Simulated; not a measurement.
C2H8BN: geometry relaxation (part 1 of 2)

C2H8BN, computed with RKS r2SCAN/def2-mTZVP.

The input holds or restrains some coordinates. It belongs to a series of runs on one base structure; here: pulled along the bonds that form and break, towards end A. Figures and captions count atoms from 1; the log counts them from 0 in places.

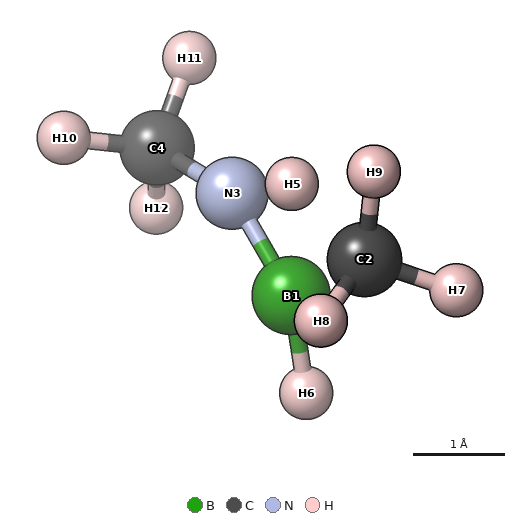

*The starting structure (ball-and-stick view, seen at a tilt; atoms are numbered from 1 in the order of the input).*

### Input
```yaml
crystal:
  periodic: [false, false, false]
  atoms:
    - { symbol: B, position_ang: [-0.5937, -0.5745, 0.25] }
    - { symbol: C, position_ang: [0.9482, -1.5218, 0.6607] }
    - { symbol: "N", position_ang: [-0.1475, 0.5884, -0.2545] }
    - { symbol: C, position_ang: [-0.6673, 1.8074, -0.784] }
    - { symbol: H, position_ang: [0.8442, -0.2418, 0.1009] }
    - { symbol: H, position_ang: [-1.6191, -1.0905, 0.4778] }
    - { symbol: H, position_ang: [0.7226, -2.4758, 0.1954] }
    - { symbol: H, position_ang: [0.9107, -1.6248, 1.7398] }
    - { symbol: H, position_ang: [1.9878, -1.3, 0.3952] }
    - { symbol: H, position_ang: [-0.4876, 2.625, -0.0784] }
    - { symbol: H, position_ang: [-0.1516, 2.0527, -1.7202] }
    - { symbol: H, position_ang: [-1.7467, 1.7555, -0.9826] }
basis:
  gaussian: { orbitals: def2-mTZVP }
hamiltonian:
  xc: r2scan
relax:
  f_tol: 0.15
  max_steps: 25
  restrain:
    - { distance: [4, 1], at: 2.37, k: 30.0 }
    - { distance: [0, 1], at: 1.6, k: 30.0 }
    - { distance: [4, 2], at: 1.02, k: 30.0 }
```

Hardware: 2 threads of Intel Xeon (Sapphire Rapids), 16 GiB of memory available, shared host.

Launch command:
```bash
dft run input.yaml --threads 2 --pin off --max-ram 3072MiB --backend cpu --events-out ev --progress --plain --runs-dir out
```

### Output
```
The last accepted step is kept in [file] (removed where the run ends without a failure and the disk answers)
Engine: dft, x86_64-unknown-linux-gnu
Functional definition: r2SCAN
  parameter k0 = 0.174
  parameter k1 = 0.065
  parameter a1 = 4.9479
  exchange = r2scan_x(k0 = k0, k1 = k1, a1 = a1)
  correlation = r2scan_c
1032 factors; their error is unknown
mean field evaluation 1: about -4353.7974 eV, gradient 7.8e1 eV
mean field evaluation 2: about -4324.4404 eV, gradient 1.3e2 eV
mean field evaluation 4: about -4366.8057 eV, gradient 7.3e0 eV
mean field evaluation 8: about -4366.9429 eV, gradient 1.7e-1 eV
mean field evaluation 16: about -4366.8823 eV, gradient 3.2e-4 eV
mean field -4366.88232547 eV, -160.4799654819 hartree, gradient 1.7e-5 eV, S^2 0.000000; 0 other end points of the search recorded, 0 dependent functions left out
the calculation of the forces begins
reference -4366.88233910 eV, -160.4799659826 hartree; 16, 16 occupied and 84, 84 virtual orbitals, 1032 factors
relax step   1: F+E_penalty+E_count = -4366.88232547 eV  Δ(F+E_penalty+E_count) = +0.000e0 eV  max|allowed force component| = 1.372e0 eV/Å  E_restraint = 16.61531623 eV  max|allowed force component, restraints' pulls added| = 3.390e1 eV/Å  Δτ_max = 0.0000 Å  (29 SCF iters, accepted)
  distance H 4 - C 1 = 1.4009 Å
  distance B 0 - C 1 = 1.8557 Å
  distance H 4 - N 2 = 1.3413 Å
these checks for a lower state are left out or cut short: starts, cluster_reference, orbital_swaps, neighbouring_geometries, increment
1032 factors; their error is unknown
mean field -4367.47116531 eV, -160.5016049469 hartree, gradient 1.1e-5 eV, S^2 0.000000; 0 other end points of the search recorded, 0 dependent functions left out
the calculation of the forces begins
reference -4367.47117893 eV, -160.5016054474 hartree; 16, 16 occupied and 84, 84 virtual orbitals, 1032 factors
relax step   2: F+E_penalty+E_count = -4367.47116531 eV  Δ(F+E_penalty+E_count) = -5.888e-1 eV  max|allowed force component| = 3.140e0 eV/Å  E_restraint = 8.08108551 eV  max|allowed force component, restraints' pulls added| = 2.435e1 eV/Å  Δτ_max = 0.1948 Å  (36 SCF iters, accepted)
  distance H 4 - C 1 = 1.6883 Å
  distance B 0 - C 1 = 1.8254 Å
  distance H 4 - N 2 = 1.1723 Å
these checks for a lower state are left out or cut short: starts, cluster_reference, orbital_swaps, neighbouring_geometries, increment
1032 factors; their error is unknown
mean field evaluation 32: about -4368.2242 eV, gradient 3.2e-3 eV
mean field -4368.22421407 eV, -160.5292789783 hartree, gradient 1.4e-5 eV, S^2 0.000000; 0 other end points of the search recorded, 0 dependent functions left out
the calculation of the forces begins
reference -4368.22422766 eV, -160.5292794776 hartree; 16, 16 occupied and 84, 84 virtual orbitals, 1032 factors
relax step   3: F+E_penalty+E_count = -4368.22421407 eV  Δ(F+E_penalty+E_count) = -7.530e-1 eV  max|allowed force component| = 4.352e0 eV/Å  E_restraint = 3.09238523 eV  max|allowed force component, restraints' pulls added| = 1.464e1 eV/Å  Δτ_max = 0.1950 Å  (30 SCF iters, accepted)
  distance H 4 - C 1 = 1.9485 Å
  distance B 0 - C 1 = 1.7685 Å
  distance H 4 - N 2 = 1.0301 Å
these checks for a lower state are left out or cut short: starts, cluster_reference, orbital_swaps, neighbouring_geometries, increment
1032 factors; their error is unknown
mean field -4369.04459645 eV, -160.5594274747 hartree, gradient 1.0e-5 eV, S^2 0.000000; 0 other end points of the search recorded, 0 dependent functions left out
the calculation of the forces begins
reference -4369.04460999 eV, -160.5594279723 hartree; 16, 16 occupied and 84, 84 virtual orbitals, 1032 factors
relax step   4: F+E_penalty+E_count = -4369.04459645 eV  Δ(F+E_penalty+E_count) = -8.204e-1 eV  max|allowed force component| = 3.736e0 eV/Å  E_restraint = 0.76198966 eV  max|allowed force component, restraints' pulls added| = 7.859e0 eV/Å  Δτ_max = 0.1950 Å  (30 SCF iters, accepted)
  distance H 4 - C 1 = 2.1638 Å
  distance B 0 - C 1 = 1.6902 Å
  distance H 4 - N 2 = 1.0088 Å
these checks for a lower state are left out or cut short: starts, cluster_reference, orbital_swaps, neighbouring_geometries, increment
1032 factors; their error is unknown
mean field -4369.72431188 eV, -160.5844065561 hartree, gradient 1.8e-5 eV, S^2 0.000000; 0 other end points of the search recorded, 0 dependent functions left out
the calculation of the forces begins
reference -4369.72432539 eV, -160.5844070524 hartree; 16, 16 occupied and 84, 84 virtual orbitals, 1032 factors
relax step   5: F+E_penalty+E_count = -4369.72431188 eV  Δ(F+E_penalty+E_count) = -6.797e-1 eV  max|allowed force component| = 1.790e0 eV/Å  E_restraint = 0.03468171 eV  max|allowed force component, restraints' pulls added| = 2.387e0 eV/Å  Δτ_max = 0.1949 Å  (29 SCF iters, accepted)
  distance H 4 - C 1 = 2.3285 Å
  distance B 0 - C 1 = 1.6151 Å
  distance H 4 - N 2 = 1.0390 Å
these checks for a lower state are left out or cut short: starts, cluster_reference, orbital_swaps, neighbouring_geometries, increment
1032 factors; their error is unknown
mean field -4370.08617180 eV, -160.5977046630 hartree, gradient 9.7e-6 eV, S^2 0.000000; 0 other end points of the search recorded, 0 dependent functions left out
the calculation of the forces begins
reference -4370.08618515 eV, -160.5977051535 hartree; 16, 16 occupied and 84, 84 virtual orbitals, 1032 factors
relax step   6: F+E_penalty+E_count = -4370.08617180 eV  Δ(F+E_penalty+E_count) = -3.619e-1 eV  max|allowed force component| = 8.186e-1 eV/Å  E_restraint = 0.00035779 eV  max|allowed force component, restraints' pulls added| = 7.393e-1 eV/Å  Δτ_max = 0.1999 Å  (30 SCF iters, accepted)
  distance H 4 - C 1 = 2.3728 Å
  distance B 0 - C 1 = 1.5991 Å
  distance H 4 - N 2 = 1.0161 Å
these checks for a lower state are left out or cut short: starts, cluster_reference, orbital_swaps, neighbouring_geometries, increment
1032 factors; their error is unknown
mean field -4370.11472748 eV, -160.5987540648 hartree, gradient 9.0e-6 eV, S^2 0.000000; 0 other end points of the search recorded, 0 dependent functions left out
the calculation of the forces begins
reference -4370.11474080 eV, -160.5987545541 hartree; 16, 16 occupied and 84, 84 virtual orbitals, 1032 factors
relax step   7: F+E_penalty+E_count = -4370.11472748 eV  Δ(F+E_penalty+E_count) = -2.856e-2 eV  max|allowed force component| = 1.095e0 eV/Å  E_restraint = 0.01381227 eV  max|allowed force component, restraints' pulls added| = 1.091e0 eV/Å  Δτ_max = 0.1944 Å  (29 SCF iters, accepted)
  distance H 4 - C 1 = 2.3944 Å
  distance B 0 - C 1 = 1.5825 Å
  distance H 4 - N 2 = 1.0156 Å
these checks for a lower state are left out or cut short: starts, cluster_reference, orbital_swaps, neighbouring_geometries, increment
1032 factors; their error is unknown
mean field evaluation 64: about -4370.2159 eV, gradient 5.6e-2 eV
mean field -4370.16112825 eV, -160.6004592617 hartree, gradient 1.7e-5 eV, S^2 0.000000; 0 other end points of the search recorded, 0 dependent functions left out
the calculation of the forces begins
reference -4370.16114152 eV, -160.6004597491 hartree; 16, 16 occupied and 84, 84 virtual orbitals, 1032 factors
relax step   8: F+E_penalty+E_count = -4370.16112825 eV  Δ(F+E_penalty+E_count) = -4.640e-2 eV  max|allowed force component| = 7.393e-1 eV/Å  E_restraint = 0.01602850 eV  max|allowed force component, restraints' pulls added| = 2.010e-1 eV/Å  Δτ_max = 0.0902 Å  (29 SCF iters, accepted)
  distance H 4 - C 1 = 2.3963 Å
  distance B 0 - C 1 = 1.5813 Å
  distance H 4 - N 2 = 1.0148 Å
these checks for a lower state are left out or cut short: starts, cluster_reference, orbital_swaps, neighbouring_geometries, increment
1032 factors; their error is unknown
mean field -4370.16868829 eV, -160.6007370880 hartree, gradient 9.2e-6 eV, S^2 0.000000; 0 other end points of the search recorded, 0 dependent functions left out
the calculation of the forces begins
reference -4370.16870159 eV, -160.6007375765 hartree; 16, 16 occupied and 84, 84 virtual orbitals, 1032 factors
relax step   9: F+E_penalty+E_count = -4370.16868829 eV  Δ(F+E_penalty+E_count) = -7.560e-3 eV  max|allowed force component| = 7.392e-1 eV/Å  E_restraint = 0.01506177 eV  max|allowed force component, restraints' pulls added| = 8.652e-2 eV/Å  Δτ_max = 0.0984 Å  (29 SCF iters, accepted)
  distance H 4 - C 1 = 2.3968 Å
  distance B 0 - C 1 = 1.5839 Å
  distance H 4 - N 2 = 1.0149 Å
1032 factors; their error is unknown
mean field evaluation 96: about -4370.1687 eV, gradient 2.8e-3 eV
```

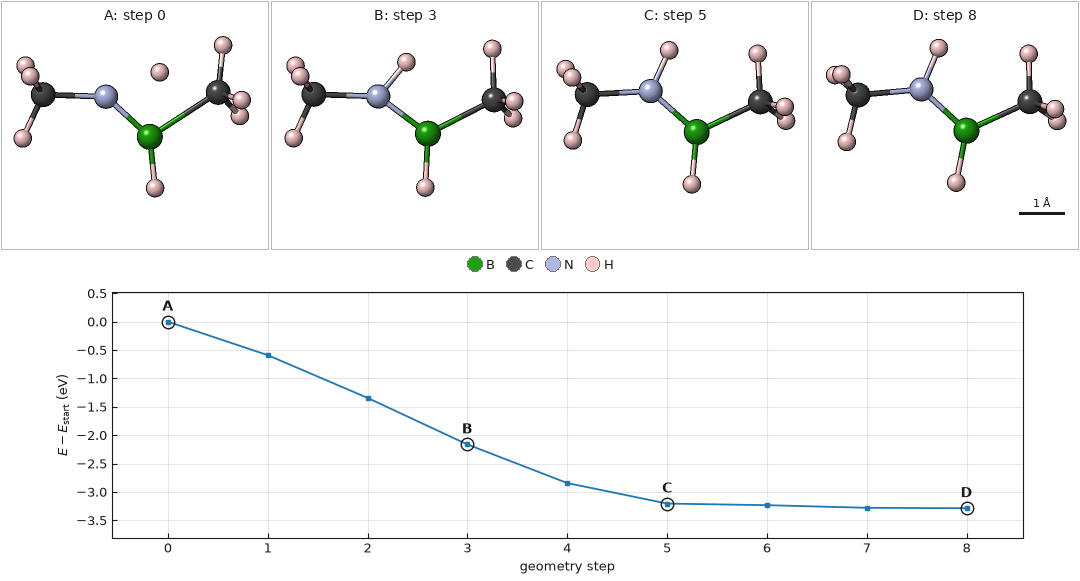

*Frames of the restrained relaxation (ball-and-stick view, seen on its broad side) above the curves, on which the letters mark them (the first geometry is step 0 here and step 1 in the log).*

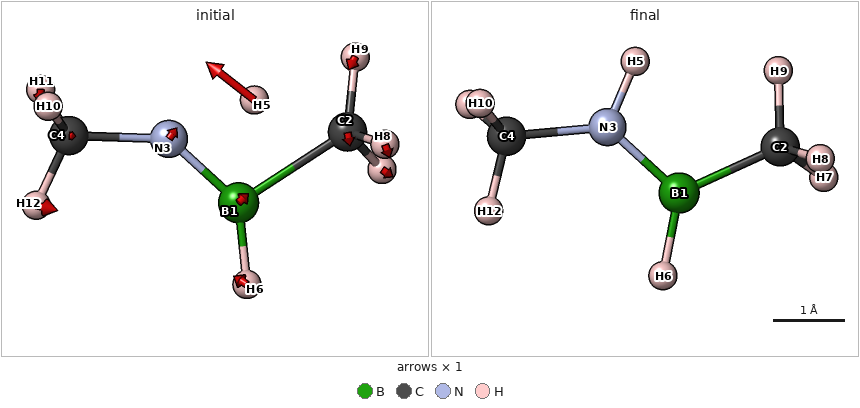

*Before (left) and after (right) the restrained relaxation, at one scale (ball-and-stick view, seen on its broad side). The red arrows give the displacements, at true length.*

The largest move after the best rigid fit is that of H5, 0.89 Å. Largest moves by element: H 0.89 Å, B 0.22 Å, C 0.21 Å, N 0.21 Å. Among the contacts that change: N3–H5 1.341 → 1.015 Å, B1–C2 1.856 → 1.584 Å, B1–N3 1.344 → 1.385 Å, B1–H6 1.170 → 1.199 Å. New bonds form: N3–H5 (1.34 → 1.01 Å). Among the angles that change: N3–B1–H6 138.2° → 121.3°, B1–C2–H9 129.2° → 113.4°, B1–C2–H7 100.4° → 113.3°. The energy falls by 3.286 eV in 8 geometry steps. The largest force component goes from 1.4 to 0.74 eV/Å. (Atoms are counted from 1 in the order of the input.)

The r2SCAN/def2-mTZVP relaxation behind this (12 atoms in its input) took 20 s (wall time) on 2 threads of Intel Xeon Platinum 8488C (Sapphire Rapids). The machine was shared with other jobs. The program was a development build.
